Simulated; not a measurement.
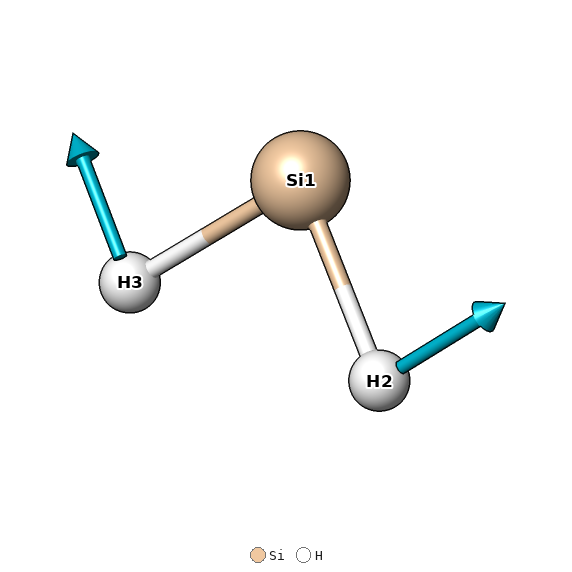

The arrows show one normal mode. Harmonic vibrations computed with RKS PBE0-D4/def2-TZVP at a stationary point of the same level.

> What kind of motion is it?

Mostly H–Si–H bending.

> Estimate its harmonic wavenumber.

1011 cm⁻¹; it is mode 1 of 3 counted from the lowest.

The PBE0-D4/def2-TZVP vibrational analysis behind this (3 atoms in its input) took 1.1 s on 4 threads of Arm Neoverse V2. The host was shared with other jobs. The program was a development build.
